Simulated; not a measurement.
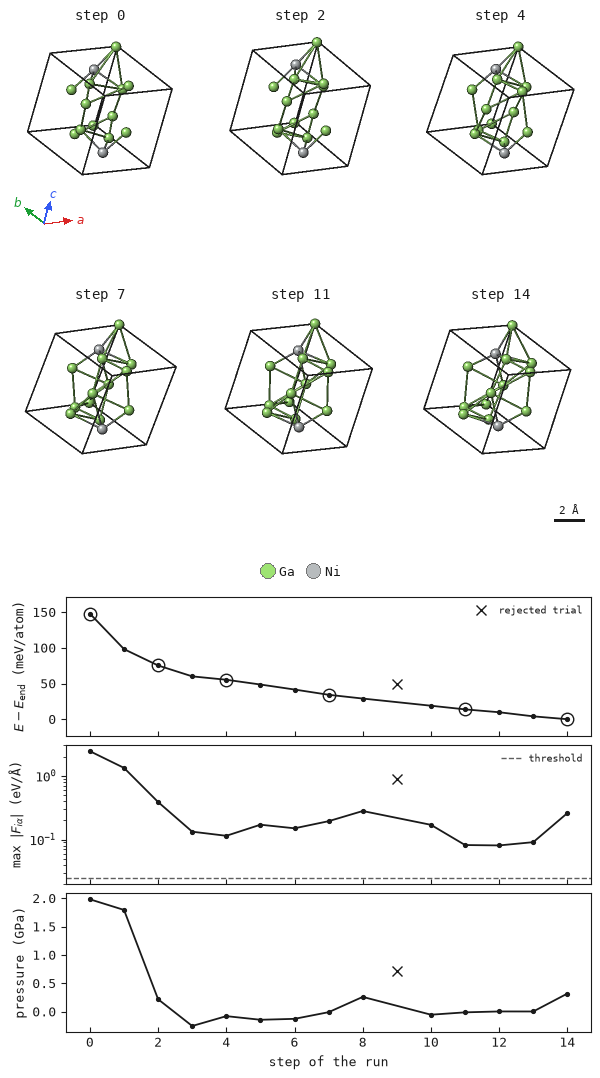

Frames of a relaxation of solid Ga$_{5}$Ni (a generated structure, set up in P1) (coarse preliminary run), marked on the history of the run. Style: ball-and-stick. Shown: the cell of the calculation, from a free direction.

Computed with DFT PBE, scalar-relativistic, plane waves, PAW. Set-up: plane-wave cutoff 420 eV; k-point mesh 4 × 4 × 4; occupations gaussian; smearing width 0.2 eV; no spin polarisation; cell and atoms relaxed; force threshold 0.025 eV/Å; at most 60 steps.

What happens along the run?

Answer. The run was cut off at its time limit before the relaxation converged, so the last structure is only a point on the way. After 13 accepted moves (14 points after the start) the energy has fallen by 148 meV per atom. Largest force component: 2.4 eV/Å at the start, 0.26 eV/Å at the end. Pressure: 1.98 GPa at the start and 0.32 GPa at the end. The line search rejected the trial step at point 9 of the run. A Ga atom moves most relative to the cell: 1.40 Å along [2 −1 1]. Largest moves by element: Ga 1.40 Å, Ni 0.60 Å. The drawn cell changes as follows: a 5.071 → 4.557 Å (−10.1 %), b 6.245 → 6.411 Å (+2.7 %), c 8.304 → 8.077 Å (−2.7 %), α 108.2° → 106.6°, β 96.2° → 91.5°, γ 100.9° → 106.5°; the volume changes by −10.8 %. Among the contacts that change: Ga–Ni 4.201 → 2.707 Å, Ga–Ni 4.128 → 2.765 Å, Ga–Ni 3.954 → 2.641 Å, Ga–Ni 3.775 → 2.546 Å. Among the angles between lasting bonds that change: Ga–Ga–Ni 174.5° → 111.4°, Ga–Ga–Ni 173.0° → 114.6°, Ga–Ga–Ni 117.5° → 62.3°. The space group stays P1 (No. 1). Cost: 9.7 min on 4 threads of Arm Neoverse V2, on a shared host, peak memory 1.1 GiB. From step 0 to 2: a Ga atom moves most (0.34 Å), volume −1.7 %, energy −72.7 meV per atom. From step 2 to 4: a Ga atom moves most (0.39 Å), volume −2.0 %, energy −20.0 meV per atom. From step 4 to 7: Ga atoms move most (0.55 Å), volume −3.0 %, energy −21.1 meV per atom. From step 7 to 11: Ga atoms move most (0.35 Å), volume −0.6 %, energy −20.4 meV per atom. From step 11 to 14: a Ga atom moves most (0.47 Å), volume −4.0 %, energy −13.8 meV per atom.

```tsv
step	E − E(0), meV/atom	largest force component, eV/Å	pressure, GPa	volume, Å³/atom	note
0	0.00	2.4272	1.98	20.118	
1	-49.72	1.3277	1.79	19.445	
2	-72.66	0.3870	0.22	19.776	
3	-87.90	0.1326	-0.25	19.783	
4	-92.66	0.1143	-0.08	19.387	
5	-99.34	0.1706	-0.14	19.214	
6	-106.35	0.1498	-0.13	19.024	
7	-113.72	0.1939	-0.01	18.799	
8	-119.00	0.2798	0.26	18.712	
9	-98.14	0.8951	0.72	18.757	rejected
10	-129.04	0.1698	-0.05	18.765	
11	-134.15	0.0819	-0.01	18.689	
12	-138.19	0.0807	0.00	18.489	
13	-143.92	0.0909	0.00	18.224	
14	-147.96	0.2596	0.32	17.938
```
